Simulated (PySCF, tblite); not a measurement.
# C6H18BNSi: geometry, infrared bands and NMR shifts, part 2 of 2

tblite 0.8.0 and PySCF 2.14.0. Atoms count from 0.

### Step 3. Vibrational analysis with GFN2-xTB

Job settings and geometry (Å):

```
{"job": {"kind": "ir", "xc": "GFN2-xTB", "basis": "xTB"}, "charge": 0, "multiplicity": 1}
C      3.107631     0.883438    -0.476480
Si     1.895371    -0.497098    -1.007221
B      0.692566    -1.004223     0.466880
C      1.274037    -2.049323     1.525598
N     -0.594538    -0.559546     0.715754
C     -1.477740     0.363820     0.003520
C     -2.723336     0.587762     0.868821
C     -1.896273    -0.246133    -1.339561
C     -0.780967     1.709478    -0.220755
H      2.586267     1.792741    -0.189936
H      3.702087     0.567350     0.376201
H      3.793703     1.137528    -1.278326
H      1.319455    -0.017664    -2.289472
H      2.758102    -1.614570    -1.453806
H      0.578670    -2.305718     2.325756
H      2.179130    -1.667159     1.997230
H      1.562870    -2.979740     1.037747
H     -1.061450    -0.941860     1.527718
H     -2.445538     1.019548     1.828803
H     -3.244022    -0.352466     1.043840
H     -3.412175     1.268414     0.375021
H     -2.397541    -1.198252    -1.179966
H     -1.023779    -0.418542    -1.961600
H     -2.576128     0.421873    -1.862034
H     -0.405205     2.097767     0.723460
H     -1.482637     2.427885    -0.637532
H      0.051546     1.601115    -0.907499
```

Log:

```text
mode    cm-1     km/mol
  1      37.4      0.27
  2      69.8      0.25
  3      77.3      0.68
  4     109.7      0.16
  5     120.3      0.21
  6     123.6      0.24
  7     146.3      0.27
  8     180.8      0.24
  9     209.1      0.14
 10     228.3      0.46
 11     259.0      0.01
 12     272.9      1.47
 13     337.4      0.46
 14     343.8      1.93
 15     372.7      0.85
 16     394.4      4.16
 17     453.6     57.63
 18     470.4      1.60
 19     529.1      8.02
 20     562.6      4.82
 21     598.7      3.36
 22     632.7     33.32
 23     688.5    126.08
 24     731.4    131.41
 25     791.5      0.35
 26     824.2     69.22
 27     827.8     92.31
 28     851.8     46.10
 29     872.5    270.86
 30     874.8     86.39
 31     950.3      4.20
 32     953.0      1.11
 33     961.3      0.30
 34     971.3     10.28
 35    1027.9      5.58
 36    1031.7      0.24
 37    1054.9     16.02
 38    1223.9     21.26
 39    1236.4     39.80
 40    1239.7     50.93
 41    1362.0      8.32
 42    1370.0      1.89
 43    1397.6      9.23
 44    1401.1      6.31
 45    1401.7     34.66
 46    1420.8     30.38
 47    1449.8    156.60
 48    1478.8      0.07
 49    1486.7      0.18
 50    1492.0      0.36
 51    1492.9      4.44
 52    1502.7      0.20
 53    1504.3      0.57
 54    1505.3      2.86
 55    1507.5      0.49
 56    1510.5      0.50
 57    1516.0      0.74
 58    2069.9    530.33
 59    2121.7    357.96
 60    2989.5     82.95
 61    2999.8     38.02
 62    3018.1     18.82
 63    3018.4     22.48
 64    3023.9     19.51
 65    3028.2     54.67
 66    3032.1     19.97
 67    3032.7     49.84
 68    3034.4     16.71
 69    3037.9     27.35
 70    3040.0     12.92
 71    3043.1     30.91
 72    3046.9     81.73
 73    3068.5      6.48
 74    3075.6     28.46
 75    3396.2      3.50
```

The strongest bands and the atoms that carry them (share of the mass-weighted mode):

| cm⁻¹ | km/mol | atoms |
| --- | --- | --- |
| 688 | 126.1 | H12 39 %, H13 31 %, H11 12 %, C0 11 % |
| 731 | 131.4 | C0 40 %, Si1 37 % |
| 828 | 92.3 | H11 33 %, H10 19 %, H12 16 %, C0 14 % |
| 872 | 270.9 | H12 27 %, H13 25 % |
| 875 | 86.4 | H12 17 %, H14 14 %, H13 13 %, H15 11 % |
| 1450 | 156.6 | N4 38 %, B2 26 %, H17 18 % |
| 2070 | 530.3 | H12 90 % |
| 2122 | 358.0 | H13 91 % |

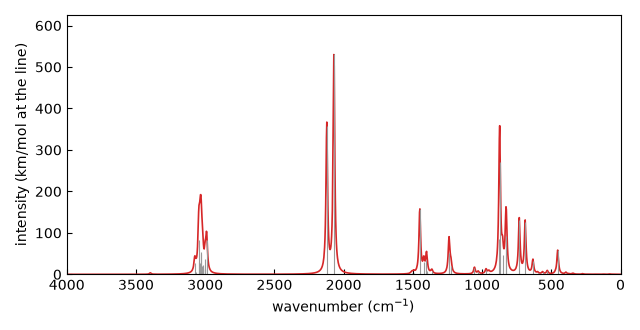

The infrared spectrum from these modes, unscaled. Lines are broadened to a width of 14 cm⁻¹ (Lorentzian).

### Step 4. Shielding tensors: PBE0/pcSseg-1

Settings changed since step 3:

```diff
@@ -1,2 +1,2 @@
-{"job": {"kind": "ir", "xc": "GFN2-xTB", "basis": "xTB"}, "charge": 0, "multiplicity": 1}
+{"job": {"kind": "nmr", "xc": "PBE0", "basis": "pcSseg-1"}, "charge": 0, "multiplicity": 1}
 C      3.107631     0.883438    -0.476480
```

Level: GIAO PBE0/pcSseg-1 NMR shielding, non-relativistic, gas phase.

Log:

```text
coarse grid: 21448 points
cycle   1  E = -607.9034212095  dE =  5.973e-01  |g| = 6.095e-01  |ddm| = 4.328e+00
cycle   2  E = -607.8876521899  dE =  1.577e-02  |g| = 6.652e-01  |ddm| = 1.087e+00
cycle   3  E = -608.0007402409  dE = -1.131e-01  |g| = 4.736e-02  |ddm| = 5.911e-01
cycle   4  E = -608.0010446344  dE = -3.044e-04  |g| = 3.497e-02  |ddm| = 7.118e-02
cycle   5  E = -608.0013065104  dE = -2.619e-04  |g| = 6.988e-03  |ddm| = 2.818e-02
cycle   6  E = -608.0013178593  dE = -1.135e-05  |g| = 1.918e-03  |ddm| = 8.454e-03
cycle   7  E = -608.0013187692  dE = -9.099e-07  |g| = 3.319e-04  |ddm| = 2.172e-03
final grid: 198072 points
cycle   8  E = -608.0526957274  dE = -1.015e-04  |g| = 1.111e-02  |ddm| = 6.450e-02
cycle   9  E = -608.0526846490  dE =  1.108e-05  |g| = 1.299e-02  |ddm| = 2.106e-02
cycle  10  E = -608.0527270857  dE = -4.244e-05  |g| = 1.444e-03  |ddm| = 1.177e-02
cycle  11  E = -608.0527275288  dE = -4.430e-07  |g| = 4.696e-04  |ddm| = 1.594e-03
cycle  12  E = -608.0527275759  dE = -4.709e-08  |g| = 9.125e-05  |ddm| = 3.867e-04
cycle  13  E = -608.0527275776  dE = -1.747e-09  |g| = 3.474e-05  |ddm| = 1.147e-04
cycle  14  E = -608.0527275779  dE = -2.819e-10  |g| = 4.704e-06  |ddm| = 3.549e-05
converged SCF energy = -608.0527275779

GIAO shielding tensors (ppm)
atom      isotropic    diamagn.    paramagn.     s11        s22        s33       span
  0 C      195.563     252.763     -57.200    190.259    197.069    199.361      9.102
  1 Si     430.333     882.137    -451.804    403.342    432.251    455.406     52.065
  2 B       55.357     199.040    -143.683     12.222     28.087    125.763    113.541
  3 C      171.826     253.851     -82.025    158.030    164.748    192.699     34.669
  4 N       81.349     323.676    -242.327    -32.063    136.726    139.384    171.448
  5 C      134.365     239.495    -105.130    118.610    126.861    157.623     39.013
  6 C      151.506     249.258     -97.752    126.492    141.369    186.657     60.165
  7 C      152.719     248.394     -95.675    133.520    142.020    182.618     49.098
  8 C      152.460     250.540     -98.080    133.626    142.719    181.035     47.410
  9 H       31.718      32.822      -1.104     26.290     30.944     37.921     11.630
 10 H       31.651      30.607       1.043     26.854     29.415     38.682     11.828
 11 H       31.398      28.526       2.872     26.616     27.740     39.838     13.222
 12 H       27.538      30.954      -3.416     23.915     27.428     31.272      7.356
 13 H       27.858      30.636      -2.777     24.920     25.655     33.000      8.081
 14 H       31.669      32.622      -0.953     27.554     30.700     36.753      9.199
 15 H       30.937      31.682      -0.745     27.018     29.889     35.904      8.886
 16 H       30.962      30.989      -0.027     27.040     29.289     36.557      9.517
 17 H       26.260      36.868     -10.608     20.296     27.859     30.624     10.328
 18 H       30.389      31.383      -0.993     27.133     28.140     35.895      8.762
 19 H       30.509      31.238      -0.730     27.246     28.097     36.183      8.937
 20 H       30.582      30.613      -0.031     26.705     28.296     36.744     10.039
 21 H       30.545      31.696      -1.151     27.512     28.213     35.911      8.399
 22 H       29.667      32.290      -2.623     24.744     29.908     34.348      9.604
 23 H       30.701      31.637      -0.936     27.045     27.957     37.102     10.057
 24 H       30.541      33.256      -2.715     27.395     28.948     35.281      7.885
 25 H       30.598      32.730      -2.132     26.572     28.493     36.729     10.156
 26 H       29.779      33.945      -4.166     25.240     28.971     35.126      9.886
```

Wall time 2.1 min (1 thread of Arm Neoverse N1, shared host); peak memory 1.2 GiB.

The references, computed at this level on geometries of the same kind, shield at (ppm): ¹H TMS 31.72, ¹³C TMS 186.9, ²⁹Si TMS 349.2, ¹⁵N NH3 267.7, ¹¹B BF3·OEt2 100.1. Their shielding less the atom's gives the shift. The references are single molecules in the gas phase, so shifts against H2O, NH3, PH3, H3PO4 or CFCl3 are not on the usual liquid scales and can be off by tens of ppm. Atoms listed in one row are averaged.

| atoms | environment | σ (ppm) | δ (ppm) | δ scaled to CDCl3 |
| --- | --- | --- | --- | --- |
| C5 | fully substituted sp3 carbon bonded to N | 134.4 | 52.6 | 49.4 |
| C6, C7, C8 | methyl carbon | 152.2 | 34.7 | 31.9 |
| C3 | methyl carbon bonded to B | 171.8 | 15.1 | 12.8 |
| C0 | methyl carbon bonded to Si | 195.6 | -8.6 | -10.3 |
| H17 | hydrogen on a nitrogen bonded to C, B | 26.26 | 5.46 | – |
| H12, H13 | hydrogen on a silicon bonded to C, B | 27.70 | 4.02 | – |
| H18, H19, H20, H21, H22 and 4 more | hydrogen on a methyl carbon | 30.37 | 1.35 | 1.38 |
| H14, H15, H16 | hydrogen on a methyl carbon bonded to B | 31.19 | 0.53 | 0.60 |
| H9, H10, H11 | hydrogen on a methyl carbon bonded to Si | 31.59 | 0.13 | 0.23 |
| Si1 | silicon bonded to C, B, 2 H | 430.3 | -81.2 | – |
| B2 | boron bonded to C, N, Si | 55.4 | 44.7 | – |
| N4 | nitrogen bonded to C, B, H | 81.3 | 186.4 | – |

The scaled column applies a straight-line fit of computed shieldings to shifts measured in CDCl3 (root-mean-square error 0.16 ppm for H, 1.9 ppm for C).

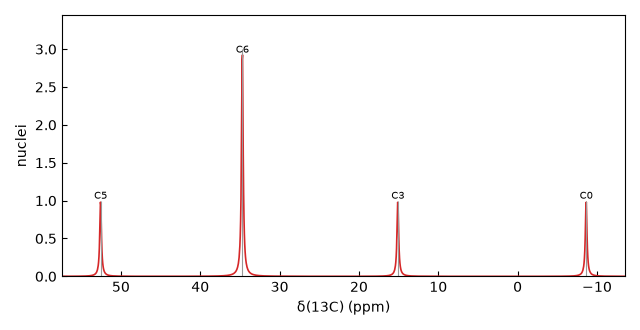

¹³C lines at the computed shifts, without couplings. Lines are broadened to a width of 0.24 ppm (Lorentzian).

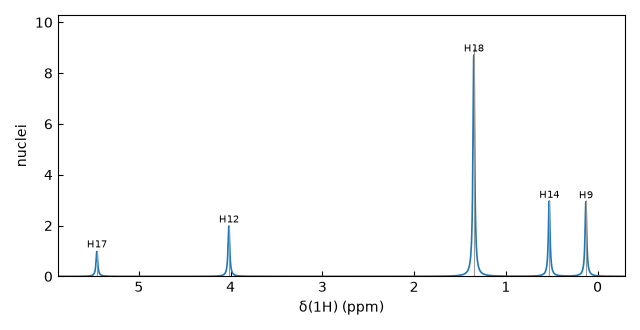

¹H lines at the computed shifts, without couplings. Lines are broadened to a width of 0.02 ppm (Lorentzian).

Charges from the same density, by scheme (e):

| atoms | Mulliken | IAO | Hirshfeld | ESP fit |
| --- | --- | --- | --- | --- |
| C0 | -0.61 | -0.69 | -0.21 | -0.49 |
| Si1 | 0.39 | 0.57 | 0.25 | 0.40 |
| B2 | 0.18 | -0.03 | 0.08 | 0.40 |
| C3 | -0.52 | -0.55 | -0.20 | -0.62 |
| N4 | -0.42 | -0.33 | -0.15 | -0.77 |
| C5 | -0.38 | 0.16 | 0.08 | 0.76 |
| C6, C7, C8 | -0.16 | -0.42 | -0.12 | -0.57 |

Hirshfeld charges:

C0 -0.21; Si1 0.25; B2 0.08; C3 -0.20; N4 -0.15; C5 0.08; C6 -0.12; C7 -0.12; C8 -0.12; H9 0.03; H10 0.04; H11 0.04; H12 -0.09; H13 -0.09; H14 0.03; H15 0.04; H16 0.04; H17 0.12; H18 0.04; H19 0.04; H20 0.05; H21 0.04; H22 0.04; H23 0.04; H24 0.04; H25 0.04; H26 0.04

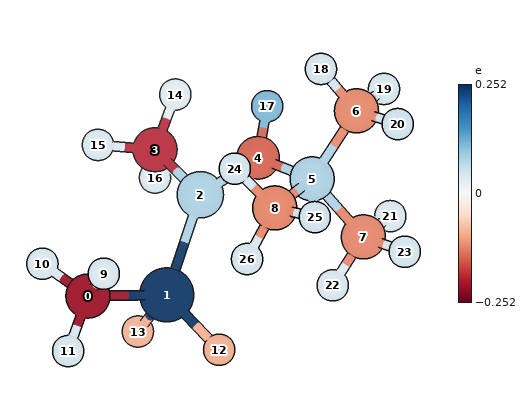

Hirshfeld charges, as colours on the atoms.

Mayer bond orders: C0–Si1 0.94, Si1–B2 0.91, B2–C3 0.99, B2–N4 1.38, N4–C5 0.89, C5–C6 1.03, C5–C7 1.02, C5–C8 1.02.

### Step 5. Outcome

The summary covers parts 1 to 2.

| quantity | value |
| --- | --- |
| strongest single infrared mode (GFN2-xTB) | 2070 cm⁻¹, 530 km/mol |
| zero-point energy (GFN2-xTB) | 145.1 kcal/mol |
| ¹³C shifts against TMS (PBE0/pcSseg-1, means over atoms taken as alike) | 52.6, 34.7, 15.1, -8.6 ppm |
| ¹H shifts against TMS (PBE0/pcSseg-1, means over atoms taken as alike) | 5.46, 4.02, 1.35, 0.53, 0.13 ppm |
| ²⁹Si shifts against TMS (PBE0/pcSseg-1) | -81.2 ppm |
| ¹¹B shifts against BF3·OEt2 (PBE0/pcSseg-1) | 44.7 ppm |
| ¹⁵N shifts against NH3 (PBE0/pcSseg-1) | 186.4 ppm |

Over 288 steps the energy fell by 1.415 eV; of the close pairs, B2–N4 changed most, 1.546 to 1.384 Å. All 75 modes are real, so the xTB geometry is a minimum. The strongest single mode, at 2070 cm⁻¹, moves mainly H12. GFN2-xTB is a fitted tight-binding method: band positions and strengths are rough. Its intensities can rank the bands wrongly. C5 (fully substituted sp3 carbon bonded to N) lies farthest downfield among carbon, at 52.6 ppm; deshielded by the electronegative neighbour. At PBE0/pcSseg-1: The largest span, 171 ppm, is at N4, where the paramagnetic term is -242 ppm.
